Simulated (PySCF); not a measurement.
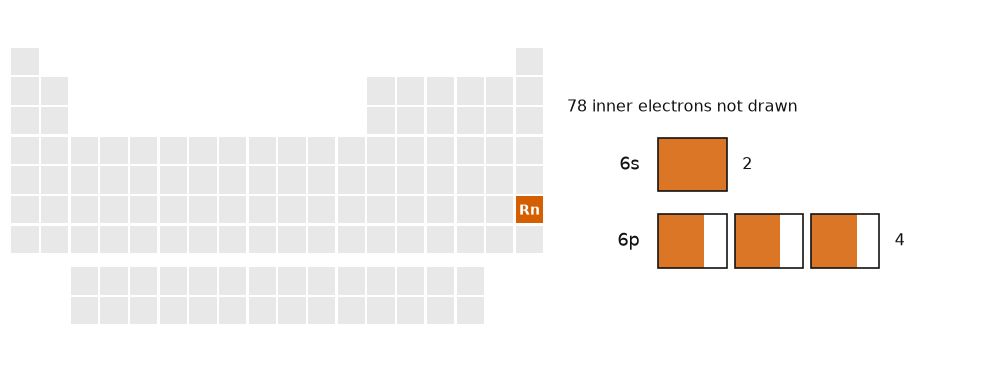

Figure 1. Left, the place of radon in the periodic table; right, the outer shells of the nominal configuration: a box for each of the 2l + 1 orbitals, shaded by the share of the shell that is filled, with the electron count at the right.

## Atomic calculation, with input and output: Rn²⁺

System: Rn²⁺, configuration 1s2 2s2 2p6 3s2 3p6 3d10 4s2 4p6 4d10 4f14 5s2 5p6 5d10 6s2 6p4, multiplicity 3.
Method: unrestricted PBE0, def2-TZVP with ECP60, scalar-relativistic core potential (PySCF).

### Outcome

- outcome: not converged
- total energy (valence electrons, under a core potential): −287.548335 hartree
- ⟨S²⟩: 2.003
- ⟨L²⟩: 2.02
- SCF iterations: 50
- hardware: 1 thread of Arm Neoverse V1, 23 GiB of memory available, shared host
- wall time: 7.9 s

### What went wrong

The run did not meet its convergence test in 50 iterations, so its last values are not results. Caveats: level shift left on, which raises the virtual orbital energies.

### Input file
```python
from pyscf import gto, scf, dft, mp, cc
import basis_set_exchange as bse
txt = bse.get_basis("def2-TZVP", elements=["Rn"], fmt="nwchem", header=False)
cut = txt.index("\nECP")
mol = gto.M(atom="Rn 0 0 0", charge=2, spin=2, symmetry="D2h",
            basis=gto.basis.parse(txt[:cut]),
            ecp={"Rn": gto.basis.parse_ecp(txt[cut:])})
mf = dft.UKS(mol, xc="PBE0")
mf.irrep_nelec = {'Ag': (4, 4), 'B1g': (1, 1), 'B2g': (1, 1), 'B3g': (1, 1), 'B1u': (2, 1), 'B2u': (2, 2), 'B3u': (2, 1)}
mf.kernel()
```

The script is an equivalent of what the driver set up; the driver computed the properties (radii, ⟨L²⟩, response) afterwards. It also set what the script leaves out: max_cycle = 50, level_shift = 10.0, guess = minao. It held the occupations shell by shell, which the script's counts by irreducible representation don't always enforce.

The run was one of a batch that the task file lists, launched with:
```bash
OMP_NUM_THREADS=1 python <driver script> TASK.json OUT
```

### The program's output (extracts)
```
damping factor = 0
level_shift factor = 10.0
DIIS = <class 'pyscf.scf.diis.CDIIS'>
diis_start_cycle = 1
diis_space = 10
diis_damp = 0
SCF conv_tol = 1e-09
SCF conv_tol_grad = None
number electrons alpha = 13  beta = 11
irrep_nelec {'Ag': (4, 4), 'B1g': (1, 1), 'B2g': (1, 1), 'B3g': (1, 1), 'Au': (0, 0), 'B1u': (2, 1), 'B2u': (2, 2), 'B3u': (2, 1)}
XC functionals = PBE0
    C. Adamo and V. Barone.,  J. Chem. Phys. 110, 6158 (1999)
    M. Ernzerhof and G. E. Scuseria.,  J. Chem. Phys. 110, 5029 (1999)
alpha HOMO (B1u) = -0.960341809587311  LUMO (Ag) = 9.57085908088533

WARN: HOMO -0.960341809587311 >= LUMO -0.960341809587311

cycle= 1 E= -285.958169286722  delta_E= -37.6  |g|= 7.28  |ddm|= 9.61
alpha HOMO (B2u) = -1.0302665761798  LUMO (Ag) = 9.5917968696053
  HOMO = -1.0000759943  LUMO = 9.04436080275  gap/eV = 273.32305
cycle= 2 E= -287.400451113117  delta_E= -1.44  |g|= 1.62  |ddm|= 1.27
alpha HOMO (B2u) = -1.01481204875529  LUMO (Ag) = 9.60817544267642
  HOMO = -0.984352910069  LUMO = 9.08348960237  gap/eV = 273.95995
cycle= 3 E= -287.492788047087  delta_E= -0.0923  |g|= 0.473  |ddm|= 0.222
alpha HOMO (B2u) = -1.00311805917732  LUMO (Ag) = 9.61820676964299
  HOMO = -0.97251647352  LUMO = 9.10369262452  gap/eV = 274.18762
cycle= 4 E= -287.509722487766  delta_E= -0.0169  |g|= 0.26  |ddm|= 0.125
alpha HOMO (B2u) = -0.990714535598082  LUMO (Ag) = 9.62856363571168
  HOMO = -0.960185367142  LUMO = 9.12166896049  gap/eV = 274.34123
cycle= 5 E= -287.517903642053  delta_E= -0.00818  |g|= 0.202  |ddm|= 0.0884
alpha HOMO (B2u) = -0.98301411362052  LUMO (Ag) = 9.63586031631004
  HOMO = -0.952869197042  LUMO = 9.13272103776  gap/eV = 274.44289
cycle= 6 E= -287.523564087681  delta_E= -0.00566  |g|= 0.169  |ddm|= 0.0726
alpha HOMO (B2u) = -0.97376634411718  LUMO (Ag) = 9.64310678909107
  HOMO = -0.944147739711  LUMO = 9.14444310811  gap/eV = 274.52454
cycle= 7 E= -287.527566372108  delta_E= -0.004  |g|= 0.149  |ddm|= 0.0595
alpha HOMO (B2u) = -0.967744309369369  LUMO (Ag) = 9.64880217225206
  HOMO = -0.938881308289  LUMO = 9.15270777962  gap/eV = 274.60613
cycle= 8 E= -287.530775876331  delta_E= -0.00321  |g|= 0.134  |ddm|= 0.0528
alpha HOMO (B2u) = -0.965789680057902  LUMO (Ag) = 9.65034168046683
  HOMO = -0.937263033177  LUMO = 9.15509293135  gap/eV = 274.62699
cycle= 9 E= -287.533408438873  delta_E= -0.00263  |g|= 0.121  |ddm|= 0.0475
alpha HOMO (B2u) = -0.963680780106325  LUMO (Ag) = 9.65256726748726
  HOMO = -0.935384739145  LUMO = 9.15825272567  gap/eV = 274.66187
cycle= 10 E= -287.535570096537  delta_E= -0.00216  |g|= 0.111  |ddm|= 0.0426
alpha HOMO (B2u) = -0.96352985600871  LUMO (Ag) = 9.65288034034763
  HOMO = -0.935040304704  LUMO = 9.15861711171  gap/eV = 274.66241
cycle= 11 E= -287.537392698479  delta_E= -0.00182  |g|= 0.102  |ddm|= 0.0383
alpha HOMO (B2u) = -0.963373978427343  LUMO (Ag) = 9.65341754523049
  HOMO = -0.934546256815  LUMO = 9.15915137993  gap/eV = 274.66350
cycle= 12 E= -287.538932732848  delta_E= -0.00154  |g|= 0.0942  |ddm|= 0.0345
alpha HOMO (B2u) = -0.96350498327073  LUMO (Ag) = 9.65373185893194
  HOMO = -0.9341447766  LUMO = 9.15929689572  gap/eV = 274.65654
cycle= 13 E= -287.540244543821  delta_E= -0.00131  |g|= 0.0871  |ddm|= 0.0313
alpha HOMO (B2u) = -0.963723169063599  LUMO (Ag) = 9.65382970579684
  HOMO = -0.934154466436  LUMO = 9.15937594964  gap/eV = 274.65895
cycle= 14 E= -287.541368266959  delta_E= -0.00112  |g|= 0.0805  |ddm|= 0.0284
alpha HOMO (B2u) = -0.963761331473856  LUMO (Ag) = 9.65392840152046
  HOMO = -0.93413793812  LUMO = 9.15952844463  gap/eV = 274.66265
cycle= 15 E= -287.542331230098  delta_E= -0.000963  |g|= 0.0746  |ddm|= 0.0258
alpha HOMO (B2u) = -0.963908171678639  LUMO (Ag) = 9.653997224771
  HOMO = -0.934227135583  LUMO = 9.1595874829  gap/eV = 274.66669
cycle= 16 E= -287.543160278745  delta_E= -0.000829  |g|= 0.0691  |ddm|= 0.0235
alpha HOMO (B2u) = -0.963988760801926  LUMO (Ag) = 9.65400013062135
  HOMO = -0.934335920416  LUMO = 9.15957648657  gap/eV = 274.66935
cycle= 17 E= -287.543874327135  delta_E= -0.000714  |g|= 0.064  |ddm|= 0.0214
alpha HOMO (B2u) = -0.964129438190177  LUMO (Ag) = 9.65397852200424
  HOMO = -0.93451201021  LUMO = 9.15958249631  gap/eV = 274.67430
cycle= 18 E= -287.544488075261  delta_E= -0.000614  |g|= 0.0593  |ddm|= 0.0196
alpha HOMO (B2u) = -0.964147521122954  LUMO (Ag) = 9.65395426573248
  HOMO = -0.93458863208  LUMO = 9.15953271967  gap/eV = 274.67503
cycle= 19 E= -287.54501817281  delta_E= -0.00053  |g|= 0.055  |ddm|= 0.0179
alpha HOMO (B2u) = -0.964240731133905  LUMO (Ag) = 9.65392870619032
  HOMO = -0.934769446035  LUMO = 9.15955633033  gap/eV = 274.68060
cycle= 20 E= -287.545474249336  delta_E= -0.000456  |g|= 0.051  |ddm|= 0.0165
alpha HOMO (B2u) = -0.964262088790108  LUMO (Ag) = 9.65396764506457
  HOMO = -0.934860469865  LUMO = 9.1596228042  gap/eV = 274.68488
cycle= 21 E= -287.545867823391  delta_E= -0.000394  |g|= 0.0473  |ddm|= 0.0151
alpha HOMO (B2u) = -0.964343694465549  LUMO (Ag) = 9.6539570592615
  HOMO = -0.93493501999  LUMO = 9.15961452573  gap/eV = 274.68668
cycle= 22 E= -287.546207070596  delta_E= -0.000339  |g|= 0.0439  |ddm|= 0.0139
alpha HOMO (B2u) = -0.964472855981711  LUMO (Ag) = 9.65392869980193
  HOMO = -0.934901449122  LUMO = 9.15952131728  gap/eV = 274.68323
cycle= 23 E= -287.546499535307  delta_E= -0.000292  |g|= 0.0408  |ddm|= 0.0128
alpha HOMO (B2u) = -0.964535839682498  LUMO (Ag) = 9.6539526369074
  HOMO = -0.934923454535  LUMO = 9.15953740077  gap/eV = 274.68427
cycle= 24 E= -287.546752170448  delta_E= -0.000253  |g|= 0.0378  |ddm|= 0.0118
alpha HOMO (B2u) = -0.964593794319235  LUMO (Ag) = 9.65399153000364
  HOMO = -0.934901151936  LUMO = 9.15954155252  gap/eV = 274.68378
cycle= 25 E= -287.546970957077  delta_E= -0.000219  |g|= 0.0351  |ddm|= 0.0109
alpha HOMO (B2u) = -0.964645473211667  LUMO (Ag) = 9.653996948157
  HOMO = -0.93492749895  LUMO = 9.15954310009  gap/eV = 274.68454
cycle= 26 E= -287.547159810445  delta_E= -0.000189  |g|= 0.0326  |ddm|= 0.01
alpha HOMO (B2u) = -0.964697448640211  LUMO (Ag) = 9.65400999620402
  HOMO = -0.934893706065  LUMO = 9.15953262875  gap/eV = 274.68333
cycle= 27 E= -287.547322837883  delta_E= -0.000163  |g|= 0.0303  |ddm|= 0.00927
alpha HOMO (B2u) = -0.964729062556169  LUMO (Ag) = 9.65400792565355
  HOMO = -0.934922509105  LUMO = 9.15953239319  gap/eV = 274.68411
cycle= 28 E= -287.547463771043  delta_E= -0.000141  |g|= 0.0281  |ddm|= 0.00858
alpha HOMO (B2u) = -0.964756584828412  LUMO (Ag) = 9.654028983978
  HOMO = -0.934935485543  LUMO = 9.15954124442  gap/eV = 274.68470
cycle= 29 E= -287.547585799659  delta_E= -0.000122  |g|= 0.0261  |ddm|= 0.00793
alpha HOMO (B2u) = -0.964778751101767  LUMO (Ag) = 9.65403313303832
  HOMO = -0.934946054475  LUMO = 9.15954302541  gap/eV = 274.68504
cycle= 30 E= -287.54769130761  delta_E= -0.000106  |g|= 0.0243  |ddm|= 0.00735
alpha HOMO (B2u) = -0.964793855093435  LUMO (Ag) = 9.65402026671493
  HOMO = -0.934987308138  LUMO = 9.15953555786  gap/eV = 274.68596
cycle= 31 E= -287.547782632998  delta_E= -9.13e-05  |g|= 0.0226  |ddm|= 0.00681
alpha HOMO (B2u) = -0.964810896886412  LUMO (Ag) = 9.65402296490698
  HOMO = -0.935003122064  LUMO = 9.15953913757  gap/eV = 274.68649
cycle= 32 E= -287.547861669484  delta_E= -7.9e-05  |g|= 0.021  |ddm|= 0.00631
alpha HOMO (B2u) = -0.96480884261058  LUMO (Ag) = 9.6540246249559
  HOMO = -0.935011389844  LUMO = 9.15954800149  gap/eV = 274.68695
cycle= 33 E= -287.547930130522  delta_E= -6.85e-05  |g|= 0.0195  |ddm|= 0.00585
alpha HOMO (B2u) = -0.964822562523493  LUMO (Ag) = 9.65402458737402
  HOMO = -0.93502526087  LUMO = 9.1595486069  gap/eV = 274.68735
cycle= 34 E= -287.547989407898  delta_E= -5.93e-05  |g|= 0.0181  |ddm|= 0.00543
alpha HOMO (B2u) = -0.964829804414125  LUMO (Ag) = 9.65402417595221
  HOMO = -0.935031957795  LUMO = 9.15955065932  gap/eV = 274.68758
cycle= 35 E= -287.548040741174  delta_E= -5.13e-05  |g|= 0.0169  |ddm|= 0.00504
alpha HOMO (B2u) = -0.964840327213746  LUMO (Ag) = 9.65402535812906
  HOMO = -0.935038307465  LUMO = 9.1595519492  gap/eV = 274.68779
cycle= 36 E= -287.548085198316  delta_E= -4.45e-05  |g|= 0.0157  |ddm|= 0.00468
alpha HOMO (B2u) = -0.964851580654199  LUMO (Ag) = 9.65402902921969
  HOMO = -0.935042942134  LUMO = 9.15955383342  gap/eV = 274.68797
cycle= 37 E= -287.548123728432  delta_E= -3.85e-05  |g|= 0.0146  |ddm|= 0.00435
alpha HOMO (B2u) = -0.964857204815176  LUMO (Ag) = 9.65402821491438
  HOMO = -0.935049250632  LUMO = 9.15955506603  gap/eV = 274.68817
cycle= 38 E= -287.548157111107  delta_E= -3.34e-05  |g|= 0.0136  |ddm|= 0.00404
alpha HOMO (B2u) = -0.964861026276977  LUMO (Ag) = 9.65403042675596
  HOMO = -0.935050852352  LUMO = 9.15955815579  gap/eV = 274.68830
cycle= 39 E= -287.548186043506  delta_E= -2.89e-05  |g|= 0.0126  |ddm|= 0.00376
alpha HOMO (B2u) = -0.964867992487341  LUMO (Ag) = 9.65403120463637
  HOMO = -0.935055262806  LUMO = 9.15955786977  gap/eV = 274.68841
cycle= 40 E= -287.548211120499  delta_E= -2.51e-05  |g|= 0.0118  |ddm|= 0.0035
alpha HOMO (B2u) = -0.96486
```

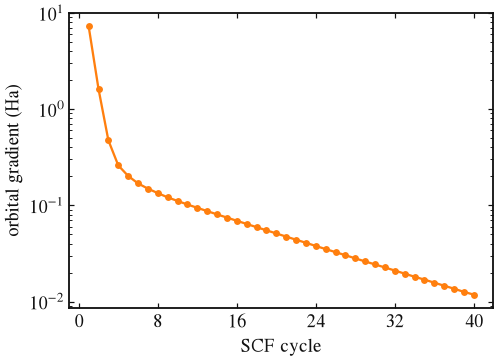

Figure 2. Convergence: orbital gradient against the SCF cycle. The residual is still falling at the last step (down to 0.012), so the run was stopped before it reached the threshold. It goes from 7.3 to 0.012 in 40 steps.
